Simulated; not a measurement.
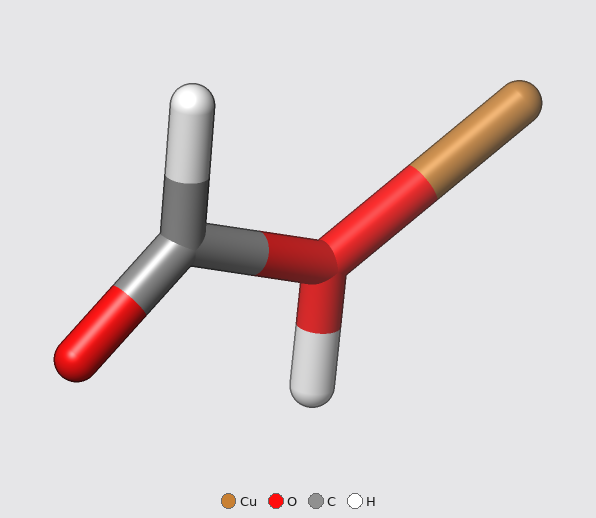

The picture comes from a calculation with the program.

Every bond is drawn as one stick, whatever its order.

Charge +1, singlet.

Which formula does it have?

Answer. CH₂CuO₂⁺, 6 atoms: 1 carbon, 2 hydrogen, 1 copper and 2 oxygen.

How many bonds of each kind are drawn?

Answer. 2 C–O, 1 Cu–O, 1 O–H, 1 C–H. Sticks follow a distance rule.

Run time: the run behind this (6 atoms in its input) took 7.5 s of wall time on 4 threads (processor not recorded). The program was a development build.
